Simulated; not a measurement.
# Mo (Im-3m): ballistic conductance, part 3 of 3

Aim: how many channels does Mo (Im-3m) offer at the Fermi level, and how does that depend on direction?

unnamed code; plane-wave DFT, PBE, PAW files; ballistic transport by layer matching (Landauer), zero bias.

So far. Step 6 (Current along the normal of (211)): The ballistic conductance of the lead is 1.2e15 S/m², 3.3 % under the 1.3e15 S/m² of the last finished run, within the error estimates, leads' steps apart, of 3.5 and 4.9 %.

### Step 9. Transmission mesh of span 40 Å

This rung of the mesh ladder takes 16×16 points.

Contents of input.yaml:

```yaml
crystal:
  lattice:
    - [2.7253819457, 0.0, 0.0]
    - [-0.9084606486, 2.5695147402, 0.0]
    - [0.0, 0.0, 4.4505300808]
  atoms:
    - { symbol: Mo, position: [0.0, 0.0, 0.0] }
    - { symbol: Mo, position: [0.5, 0.5, 0.5] }
hamiltonian:
  xc: pbe
scf:
  occupations: { method: fermi_dirac, width: 0.1 }
kpoints:
  mp_grid: { grid: [15, 15, 9] }
output:
  transmission:
    leads: [[0, 0]]
    kmesh: [16, 16]
    e_range: [-0.27, 0.27]
    de: 0.036
```

On the command line:

```console
$ dft run input.yaml --threads 8 --pin off --max-ram 14336MiB --backend cpu --events-out ev --progress --plain --runs-dir out
```

Numbers of over 12 decimals in the logs are rounded to 6 here.

The program printed:

```text
[...]
Crystal: 2 atoms, lattice volume = 31.167 Å³
Basis set: ecut = 420 eV, 633 PW (Γ)
Bands: 18, of which v1, the nominal top of the filled ones, is band 14 counted from 1 (13 counted from 0)
Symmetry: 16 space group operations
[...]
k-points: 320 of 2025
[...]
SCF iter   1: F=—  HF=-9912.058757 eV  |F-HF|=—  |Δ(HF+E_count)|=         —  Δρ=2.67e-3  dr2=1.13e-3  ethr=1.77e-3  ⟨swp⟩=5.1  Hψ=25645  notcnv=0
[...]
SCF iter   6: F=-9912.058607 eV  HF=-9912.058607 eV  |F-HF|=3.38e-8  |Δ(HF+E_count)|=   1.48e-7  Δρ=1.50e-5  dr2=3.95e-8  ethr=3.57e-10  ⟨swp⟩=2.0  Hψ=11547  notcnv=0
SCF 1 converged in 6 iterations: F = -9912.058607 eV  dr2 = 3.95e-8
[...]
transmission: 64 of 584 steps passed
transmission: 120 of 584 steps passed
[...]
transmission: 584 of 584 steps passed
SCF converged after 6 iterations
Free energy (F): -9912.058607 eV
[...]
Internal energy: -9912.016384 eV  (E = F + TS)
E sigma→0 (E₀):  -9912.037496 eV
Entropy (-TS):   -0.042223 eV (-21.112 meV/atom)
Fermi energy:    21.165690 eV
[...]
--- Band table (eV; the first three rows and the last of 320) ---
  k-point 0: bands = [... 10 lower, 17.7697, 19.8103, 19.8121, 19.8147, 22.8115, 22.8465, 22.8470, 22.8792]
  k-point 1: bands = [... 10 lower, 17.8199, 19.7369, 19.7998, 19.9393, 22.3096, 22.7307, 22.8484, 22.9856]
  k-point 2: bands = [... 10 lower, 17.9675, 19.5207, 19.7452, 20.3207, 21.4318, 22.4745, 22.8596, 22.8717]
  k-point 319: bands = [... 10 lower, 17.4193, 18.2909, 19.8910, 20.9840, 21.3609, 21.7763, 25.3493, 25.4874]
--- Transmission ---
  basis      : 63 plane waves across, 8 finite elements along
  points     : 73, standing for a mesh of 16 x 16
[...]
crystal 0  : Mo2, at the sites [0, 0], period 4.4505 Å: whole cells are its period
[...]
filled         : 26.6 meV under the level at which it is neutral
    channels       : 1.078125e0 a spin
[...]
slowest decay  : 0.0717 /Å at (0.3750, 0.1250)
```

The job ended after 41 s (8 threads of Arm Neoverse N1, shared host; peak memory 0.41 GiB; 1.8 min of CPU time).

The run finished with changed settings (output.transmission.kmesh = [16, 16]); it serves as a test.

### Step 10. Transmission mesh of span 130 Å: output.transmission.kmesh = [52, 52]

This rung of the mesh ladder takes 52×52 points.

Edit input.yaml of step 9 so:

```diff
@@ -17,3 +17,3 @@
     leads: [[0, 0]]
-    kmesh: [16, 16]
+    kmesh: [52, 52]
     e_range: [-0.27, 0.27]
```

The program printed:

```text
[...]
Crystal: 2 atoms, lattice volume = 31.167 Å³
Basis set: ecut = 420 eV, 633 PW (Γ)
Bands: 18, of which v1, the nominal top of the filled ones, is band 14 counted from 1 (13 counted from 0)
Symmetry: 16 space group operations
[...]
k-points: 320 of 2025
[...]
SCF iter   1: F=—  HF=-9912.058757 eV  |F-HF|=—  |Δ(HF+E_count)|=         —  Δρ=2.67e-3  dr2=1.13e-3  ethr=1.77e-3  ⟨swp⟩=5.1  Hψ=25645  notcnv=0
[...]
SCF iter   6: F=-9912.058607 eV  HF=-9912.058607 eV  |F-HF|=3.38e-8  |Δ(HF+E_count)|=   1.48e-7  Δρ=1.50e-5  dr2=3.95e-8  ethr=3.57e-10  ⟨swp⟩=2.0  Hψ=11547  notcnv=0
SCF 1 converged in 6 iterations: F = -9912.058607 eV  dr2 = 3.95e-8
[...]
transmission: 568 of 5624 steps passed
transmission: 1128 of 5624 steps passed
[...]
transmission: 5624 of 5624 steps passed
SCF converged after 6 iterations
Free energy (F): -9912.058607 eV
[...]
Internal energy: -9912.016384 eV  (E = F + TS)
E sigma→0 (E₀):  -9912.037496 eV
Entropy (-TS):   -0.042223 eV (-21.112 meV/atom)
Fermi energy:    21.165690 eV
[...]
--- Band table (eV; the first three rows and the last of 320) ---
  k-point 0: bands = [... 10 lower, 17.7697, 19.8103, 19.8121, 19.8147, 22.8115, 22.8465, 22.8470, 22.8792]
  k-point 1: bands = [... 10 lower, 17.8199, 19.7369, 19.7998, 19.9393, 22.3096, 22.7307, 22.8484, 22.9856]
  k-point 2: bands = [... 10 lower, 17.9675, 19.5207, 19.7452, 20.3207, 21.4318, 22.4745, 22.8596, 22.8717]
  k-point 319: bands = [... 10 lower, 17.4193, 18.2909, 19.8910, 20.9840, 21.3609, 21.7763, 25.3493, 25.4874]
--- Transmission ---
  basis      : 63 plane waves across, 8 finite elements along
  points     : 703, standing for a mesh of 52 x 52
[...]
crystal 0  : Mo2, at the sites [0, 0], period 4.4505 Å: whole cells are its period
[...]
filled         : 39.3 meV under the level at which it is neutral
    channels       : 1.069527e0 a spin
[...]
slowest decay  : 0.0395 /Å at (0.3462, 0.0962)
```

Wall time 5.8 min (8 threads); peak memory 0.4 GiB.

This step gave:

```yaml
free_energy: -9912.0586 eV
energy_at_zero_smearing: -9912.0375 eV
fermi_energy: 21.17 eV
cell_area: 7.003 Å²
ballistic_conductance_of_the_lead: 1.18e15 S/m²
estimated_errors_of_the_lead_s_conductance: 0, 2.3, 1.7 % (band edges, k-mesh, distance from neutral)
lead_conductance_per_cell: 1.065 G₀
```

Per spin. Table of open channels, zone mean, lead by energy, zero at the Fermi level:

```
energy (eV)  open channels, zone mean, lead
     -0.270                            1.03
     -0.234                            1.03
     -0.198                            1.07
     -0.162                            1.07
     -0.126                            1.07
     -0.090                            1.06
     -0.054                            1.05
     -0.018                            1.05
      0.018                            1.07
      0.054                            1.10
      0.090                            1.11
      0.126                            1.14
      0.162                            1.15
      0.198                            1.20
      0.234                            1.30
      0.270                            1.30
```

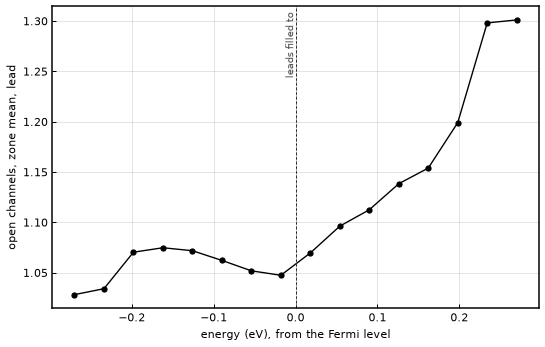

Open channels, zone mean, lead against energy.

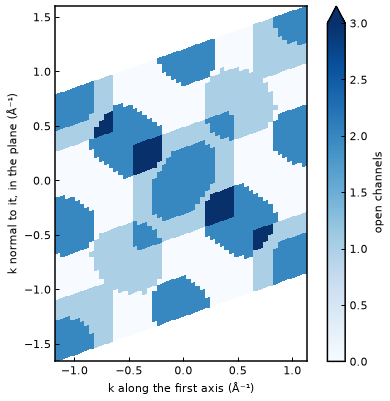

Open channels over k1 and k2. At -0.0180 eV from the Fermi level (the log's summary may quote the solved energy on the other side of it).

K parallel (0, 0); listed up to 1.5 Å⁻¹. The Im kz of the slowest decaying states by energy, zero at the Fermi level:

```
energy (eV)  decay 1 (Å⁻¹)  decay 2 (Å⁻¹)  decay 3 (Å⁻¹)
     -0.270          0.428          0.513           1.03
     -0.234          0.425          0.519           1.02
     -0.198          0.423          0.526           1.02
     -0.162          0.421          0.532           1.01
     -0.126          0.418          0.538           1.01
     -0.090          0.415          0.544           1.00
     -0.054          0.412          0.550          0.995
     -0.018          0.408          0.555          0.989
      0.018          0.405          0.561          0.983
      0.054          0.401          0.566          0.977
      0.090          0.397          0.571          0.971
      0.126          0.392          0.576          0.964
      0.162          0.388          0.581          0.958
      0.198          0.383          0.586          0.951
      0.234          0.378          0.591          0.945
      0.270          0.372          0.595          0.938
```

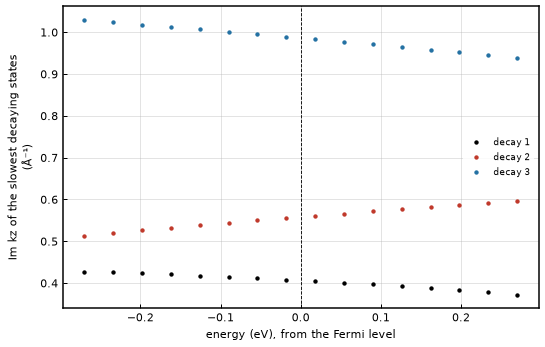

Im kz of the slowest decaying states against energy.

### Step 11. Conductance against the mesh

This step: plane-wave DFT, PBE, PAW files; ballistic transport by layer matching (Landauer), zero bias; conductance against the mesh across the current.

The ballistic conductance of the lead by span of the mesh:

```
span of the mesh (Å)  ballistic conductance of the lead (S/m²)
                20.0                                    1.1e15
                40.0                                    1.2e15
                80.0                                    1.2e15
               130.0                                    1.2e15
```

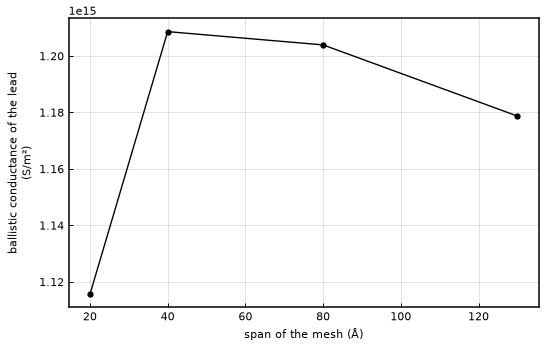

Ballistic conductance of the lead, plotted against span of the mesh.

### Step 12. Outcome

| Quantity | Value |
| --- | --- |
| Sharvin conductance along the normal of (100) | 1.3e15 S/m² |
| Sharvin conductance along the normal of (110) | 1.2e15 S/m² |
| Sharvin conductance along the normal of (111) | 1.3e15 S/m² |
| Sharvin conductance along the normal of (211) | 1.2e15 S/m² |
| DOS at the Fermi level per atom | 0.592 states/eV an atom |
| r.m.s. Fermi speed | 8.7e5 m/s |
| resistivity × relaxation time | 6.5e-22 Ω m s |

**Reading.** Mo (Im-3m) conducts ballistically at 1.2 to 1.3×10¹⁵ S/m², near copper's free-electron value, G0 k_F²/4π = 1.14×10¹⁵ S/m² for k_F = 1.36 Å⁻¹. The mean over these directions is 1.2×10¹⁵ S/m²; for a spherical Fermi surface 3/(4 G/A) would give ρλ = 6.0×10⁻¹⁶ Ω m², and narrow wires want a small ρλ. The best direction conducts 6.8 % more than the worst; with an error estimate of up to 5.6 % on each value, that isn't resolved. This Fermi surface has several sheets, so the spherical formula is a guide alone. With the measured resistivity, 5.52 µΩ cm at 300 K (CRC Handbook of Chemistry and Physics, 84th ed., 2003, Electrical Resistivity of Pure Metals), ρτ gives a relaxation time of 12 fs and a mean free path near 10 nm. A ballistic conductance counts channels; it says nothing of how often electrons scatter.

[Logs are printed without paths, hosts, clocks, repeated set-up lines and the standing remarks that a program may print on its own settings, such as how far it seeks lower states.]

[Hosts, paths, dates, database ids (printed as entryN), source tags and the programs' standing remarks are cut or masked in the printed files.]
